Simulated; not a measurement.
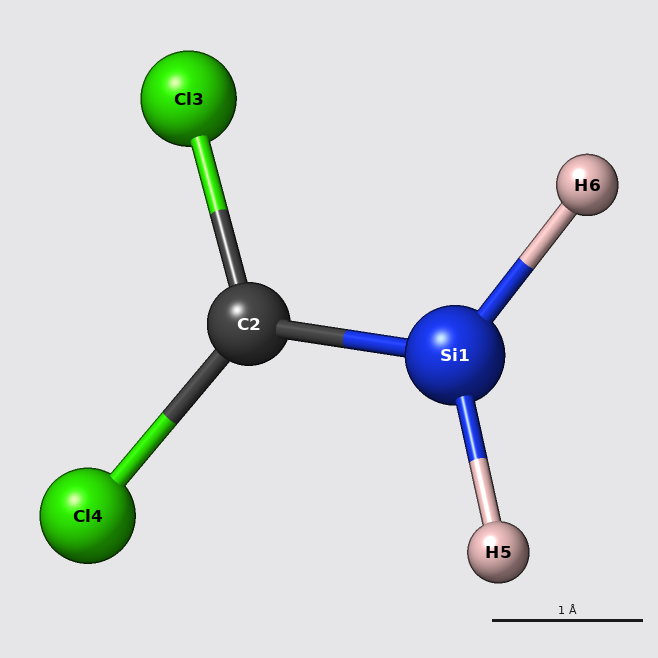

Atoms carry their numbers in the input. The computed structure is the end point of a PBE0-D4/def2-TZVP optimisation. No frequency run is at hand to confirm it as a minimum.

What are the angles C2–Si1–H5, H5–Si1–H6, Si1–C2–Cl3, Cl3–C2–Cl4?

```json
{"angle": "C2–Si1–H5", "degrees": "119.9"}
{"angle": "H5–Si1–H6", "degrees": "120.2"}
{"angle": "Si1–C2–Cl3", "degrees": "122.5"}
{"angle": "Cl3–C2–Cl4", "degrees": "115.0"}
```

Cost: the PBE0-D4/def2-TZVP run behind this (6 atoms in its input) needed 16 s of wall time on 2 threads of Arm Neoverse V2. The host was shared, and the program was a development build.
